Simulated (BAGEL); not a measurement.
# doublet C3H4BCl+ at 3 levels

Aim: a comparison of 3 runs (ROHF/6-31G*, ROHF/cc-pVDZ, UHF/cc-pVDZ) of doublet C3H4BCl+. 

The calculation is run with BAGEL 1.2.2.

2 further runs of the same task are left out: 2 that didn't finish.

### 1 The molecule

C3H4BCl+: 9 atoms, total charge +1, spin state doublet. SMILES of the parent species: `ClBC1C=C1`. Geometry: relaxed at GFN2-xTB. This is one conformer, not always the lowest. That shape belongs to the parent species and isn't relaxed for this state.

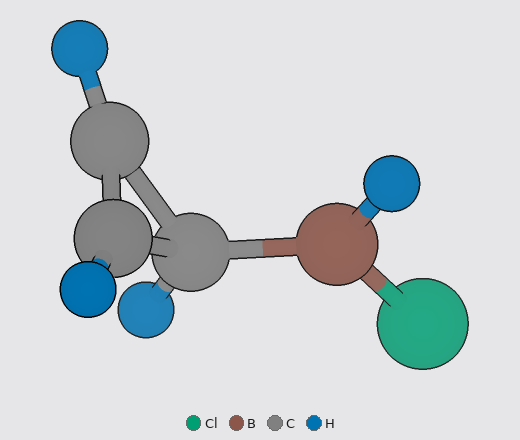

The structure, seen from a chosen angle (chlorine teal, boron brown, carbon grey, hydrogen blue).

### 2 The energy at ROHF/6-31G(d) (density fitting with qzvpp-jkfit, spherical functions) (run 1)

calc.json reads:

```json
{ "bagel" : [

{
  "title" : "molecule",
  "basis" : "6-31gs.json",
  "df_basis" : "qzvpp-jkfit",
  "angstrom" : true,
  "geometry" : [
    { "atom" : "Cl", "xyz" : [       0.540070,       1.293370,      -2.535530 ] },
    { "atom" : "B", "xyz" : [      -0.156840,       0.945200,      -1.023000 ] },
    { "atom" : "C", "xyz" : [       0.367480,      -0.245270,      -0.198310 ] },
    { "atom" : "C", "xyz" : [      -0.566260,      -1.010190,       0.751790 ] },
    { "atom" : "C", "xyz" : [       0.283750,      -0.243440,       1.334630 ] },
    { "atom" : "H", "xyz" : [      -1.039200,       1.621410,      -0.646580 ] },
    { "atom" : "H", "xyz" : [       1.186080,      -0.836520,      -0.612910 ] },
    { "atom" : "H", "xyz" : [      -1.361990,      -1.710390,       0.743850 ] },
    { "atom" : "H", "xyz" : [       0.746910,       0.185840,       2.186060 ] }
  ]
},

{
  "title" : "rohf",
  "charge" : 1,
  "nopen" : 1
},

{
  "title" : "print",
  "file" : "orbitals.molden",
  "orbitals" : true
}

]}
```

The basis set 6-31G* is read from a file made from the Basis Set Exchange's data (not shown).

Launch:

```sh
$ BAGEL_NUM_THREADS=1 BAGEL calc.json > calc.out
```

What it wrote:

```text
* using 1 threads per process

  ===============================================================
  ===============================================================

  *** Geometry ***

  { "atom" : "Cl", "xyz" : [      1.020584,      2.444115,     -4.791457 ] },
  { "atom" : "B", "xyz" : [     -0.296385,      1.786169,     -1.933190 ] },
  { "atom" : "C", "xyz" : [      0.694437,     -0.463493,     -0.374752 ] },
[... 5 lines of this table left out ...]
  { "atom" : "H", "xyz" : [      1.411455,      0.351187,      4.131055 ] },

  Number of auxiliary basis functions:      500

  Since a DF basis is specified, we compute 2- and 3-index integrals:
    o Being stored without compression. Storage requirement is 0.027 GB

  Number of basis functions:       82
  Number of electrons      :       44

    * METHOD: MOLECULE                             0.22

  *** Open-shell HF ***

  === Nuclear Repulsion ===
   170.2990758592

      * DIIS with orbital gradients will be used.

  === ROHF iteration (6-31gs.json) ===
      0       -599.61222630          0.02189898           0.10
      1       -599.69439937          0.00640583           0.10
      2       -599.70465477          0.00300333           0.10
[... 19 lines of this table left out ...]
     22       -599.71285571          0.00000001           0.10
    * SCF iteration converged.

    * S^2 (ROHF) is 0.7500

    * Permanent dipole moment:
           (    0.467559,     1.714126,    -2.991199) a.u.

    * METHOD: ROHF                                 2.56

    * METHOD: PRINT                                0.01

  ===============================================================
```

Run time: 3 s. Hardware: 1 thread of Arm Neoverse V2, shared host; peak memory 0.12 GiB.

### 3 The energy at ROHF/cc-pVDZ (density fitting with qzvpp-jkfit) (run 2)

input.json reads:

```json
{ "bagel": [

{
  "title": "molecule",
  "basis": "cc-pvdz.json",
  "df_basis": "qzvpp-jkfit",
  "angstrom": "true",
  "geometry": [
    { "atom": "Cl", "xyz": [    0.540070,    1.293370,   -2.535530 ] },
    { "atom": "B", "xyz": [   -0.156840,    0.945200,   -1.023000 ] },
    { "atom": "C", "xyz": [    0.367480,   -0.245270,   -0.198310 ] },
    { "atom": "C", "xyz": [   -0.566260,   -1.010190,    0.751790 ] },
    { "atom": "C", "xyz": [    0.283750,   -0.243440,    1.334630 ] },
    { "atom": "H", "xyz": [   -1.039200,    1.621410,   -0.646580 ] },
    { "atom": "H", "xyz": [    1.186080,   -0.836520,   -0.612910 ] },
    { "atom": "H", "xyz": [   -1.361990,   -1.710390,    0.743850 ] },
    { "atom": "H", "xyz": [    0.746910,    0.185840,    2.186060 ] }
  ]
},
{ "title": "rohf", "charge": 1, "nopen": 1 },
{ "title": "print", "file": "orbitals.molden", "orbitals": "true" }

]}
```

The basis set cc-pVDZ is read from a file made from the Basis Set Exchange's data (not shown).

Launch:

```sh
$ BAGEL_NUM_THREADS=1 BAGEL input.json > input.out
```

What it wrote:

```text
* using 1 threads per process

  ===============================================================
  ===============================================================

  *** Geometry ***

  { "atom" : "Cl", "xyz" : [      1.020584,      2.444115,     -4.791457 ] },
  { "atom" : "B", "xyz" : [     -0.296385,      1.786169,     -1.933190 ] },
  { "atom" : "C", "xyz" : [      0.694437,     -0.463493,     -0.374752 ] },
[... 5 lines of this table left out ...]
  { "atom" : "H", "xyz" : [      1.411455,      0.351187,      4.131055 ] },

  Number of auxiliary basis functions:      500

  Since a DF basis is specified, we compute 2- and 3-index integrals:
    o Being stored without compression. Storage requirement is 0.035 GB

  Number of basis functions:       94
  Number of electrons      :       44

    * METHOD: MOLECULE                             0.23

  *** Open-shell HF ***

  === Nuclear Repulsion ===
   170.2990758592

      * DIIS with orbital gradients will be used.

  === ROHF iteration (cc-pvdz.json) ===
      0       -599.63601764          0.01815803           0.13
      1       -599.72695982          0.00583797           0.13
      2       -599.73780683          0.00303785           0.12
[... 19 lines of this table left out ...]
     22       -599.74665795          0.00000001           0.13
    * SCF iteration converged.

    * S^2 (ROHF) is 0.7500

    * Permanent dipole moment:
           (    0.458257,     1.679162,    -2.930907) a.u.

    * METHOD: ROHF                                 3.03

    * METHOD: PRINT                                0.01

  ===============================================================
```

Run time: 3.6 s. Hardware: 1 thread of Arm Neoverse V2, shared host; peak memory 0.14 GiB.

### 4 A single-point energy at UHF/cc-pVDZ (density fitting with qzvpp-jkfit) (run 3)

job.json reads:

```json
{ "bagel": [

{
  "title": "molecule",
  "basis": "cc-pvdz.json",
  "df_basis": "qzvpp-jkfit",
  "angstrom": true,
  "geometry": [
    { "atom": "Cl", "xyz": [    0.540070,    1.293370,   -2.535530 ] },
    { "atom": "B", "xyz": [   -0.156840,    0.945200,   -1.023000 ] },
    { "atom": "C", "xyz": [    0.367480,   -0.245270,   -0.198310 ] },
    { "atom": "C", "xyz": [   -0.566260,   -1.010190,    0.751790 ] },
    { "atom": "C", "xyz": [    0.283750,   -0.243440,    1.334630 ] },
    { "atom": "H", "xyz": [   -1.039200,    1.621410,   -0.646580 ] },
    { "atom": "H", "xyz": [    1.186080,   -0.836520,   -0.612910 ] },
    { "atom": "H", "xyz": [   -1.361990,   -1.710390,    0.743850 ] },
    { "atom": "H", "xyz": [    0.746910,    0.185840,    2.186060 ] }
  ]
},
{
  "title": "uhf",
  "charge": 1,
  "nopen": 1
},
{
  "title": "print",
  "file": "orbitals.molden",
  "orbitals": true
}

]}
```

The basis set cc-pVDZ is read from a file made from the Basis Set Exchange's data (not shown).

Launch:

```sh
$ BAGEL_NUM_THREADS=1 BAGEL job.json > job.out
```

What it wrote:

```text
* using 1 threads per process

  ===============================================================
  ===============================================================

  *** Geometry ***

  { "atom" : "Cl", "xyz" : [      1.020584,      2.444115,     -4.791457 ] },
  { "atom" : "B", "xyz" : [     -0.296385,      1.786169,     -1.933190 ] },
  { "atom" : "C", "xyz" : [      0.694437,     -0.463493,     -0.374752 ] },
[... 5 lines of this table left out ...]
  { "atom" : "H", "xyz" : [      1.411455,      0.351187,      4.131055 ] },

  Number of auxiliary basis functions:      500

  Since a DF basis is specified, we compute 2- and 3-index integrals:
    o Being stored without compression. Storage requirement is 0.035 GB

  Number of basis functions:       94
  Number of electrons      :       44

    * METHOD: MOLECULE                             0.23

  *** Open-shell HF ***

  === Nuclear Repulsion ===
   170.2990758592

      * DIIS with orbital gradients will be used.

  === UHF iteration (cc-pvdz.json) ===
      0       -599.63601764          0.01815803           0.12
      1       -599.73053682          0.00581769           0.12
      2       -599.74169038          0.00290362           0.12
[... 20 lines of this table left out ...]
     23       -599.74988514          0.00000001           0.12
    * SCF iteration converged.

    * S^2 (UHF) is 0.7586

    * Permanent dipole moment:
           (    0.455735,     1.674337,    -2.920651) a.u.

    * METHOD: UHF                                  3.10

    * METHOD: PRINT                                0.01

  ===============================================================
```

Wall time 3.6 s (1 thread of Arm Neoverse V2, shared host); peak memory 0.14 GiB.

### 5 All runs side by side

```tsv
run	level	energy (Eh)	⟨S²⟩	wall time
1	ROHF/6-31G* (density fitting with qzvpp-jkfit, spherical functions)	-599.712856	0.750	3 s
2	ROHF/cc-pVDZ (density fitting with qzvpp-jkfit)	-599.746658	0.750	3.6 s
3	UHF/cc-pVDZ (density fitting with qzvpp-jkfit)	-599.749885	0.759	3.6 s
```

### 6 Summary of results

| quantity | value |
| --- | --- |
| run 3: total energy | -599.74989 Eh |
| run 3: ⟨S²⟩ | 0.759 |

Over the runs the total energy spans 1.008 eV. All runs together took 10 s, the longest 3.6 s.
